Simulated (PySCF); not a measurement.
**C5H12O2Si (SMILES C/C=C\[SiH](OC)OC): density, localisation and related maps**

The calculation's input:

```
{"job": {"kind": "nmr", "xc": "PBE0", "basis": "pcSseg-1"}, "charge": 0, "multiplicity": 1}
C      2.568155     1.079849    -0.490032
C      2.204501     0.691596     0.902213
C      1.161280    -0.051618     1.248142
Si    -0.094488    -0.794519     0.066252
O     -0.817050     0.243283    -0.970485
C     -1.411179     1.483624    -0.712186
O     -1.112725    -1.465431     1.149569
C     -2.288914    -2.166256     0.877587
H      1.817988     0.741576    -1.196722
H      3.529925     0.641461    -0.757362
H      2.672352     2.162406    -0.563714
H      2.880830     1.069119     1.663226
H      1.022251    -0.268225     2.299932
H      0.376691    -1.731978    -0.947159
H     -1.811665     1.865097    -1.652833
H     -2.223506     1.389952     0.013133
H     -0.674034     2.189770    -0.321829
H     -2.860959    -2.241521     1.803721
H     -2.054904    -3.170590     0.515899
H     -2.889696    -1.656919     0.120352
```

Run with:

```sh
OMP_NUM_THREADS=1 python probes_run.py task.json out
```

Geometry: GFN2-xTB.

Method: PBE0/pcSseg-1, SCF density, gas phase, non-relativistic in PySCF.

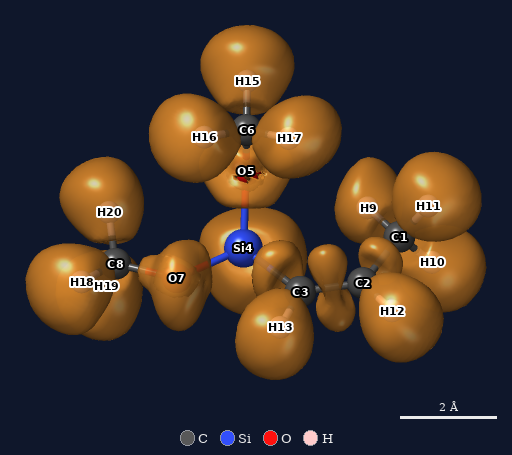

Figure 1. Isosurface of the ELF at 0.75 (orange), seen across its widest extent. Only the valence region is drawn (cores and ρ < 0.01 e/Å³ removed).

Q: Describe the localisation domains.

A: At this value the surface marks out two regions between bonded C–C atoms (shared pairs), one region between bonded C–Si atoms (shared pairs), twelve regions around hydrogen nuclei and two regions on O in which the atom's valence shell and bonds are merged.


C–C (1.33 Å): the ELF peaks at about 0.90 between the atoms; a multiple bond. C–O (1.40 Å): the ELF peaks at about 0.90 between the atoms (a shared but strongly polarised pair).

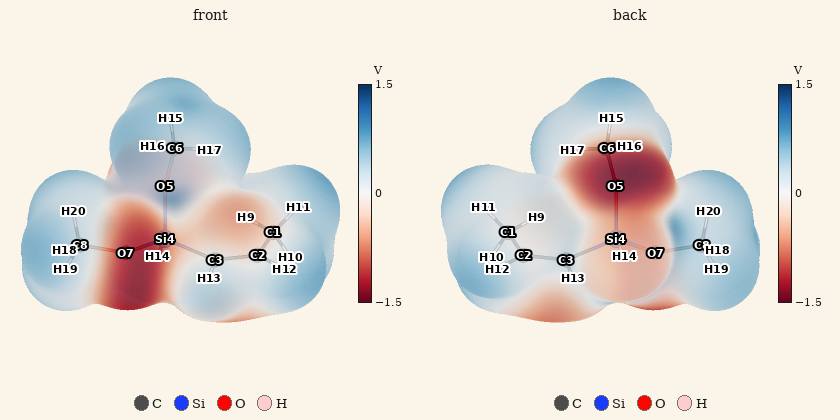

Figure 2. The electrostatic potential painted on the density surface at 0.002 e/bohr³, seen from the front and from behind; red is negative and blue positive.

Q: Which sites attract a positive test charge, and which a negative one?

A: A positive charge is drawn to the negative regions and a negative charge to the positive ones. The most negative region (about −1.4 V) lies over O5, the most positive (about +0.7 V) over the C, H and Si atoms. O5 is a likely acceptor of a hydrogen bond.

Q: How polar is the molecule by this calculation?

A: Its dipole moment is 1.10 D.

Timing: the PBE0/pcSseg-1 NMR shielding run behind this (20 atoms in its input) took 42 s (wall time) on one thread of Arm Neoverse V1, with a peak memory of 0.92 GiB. The host was shared, so the time is rough.
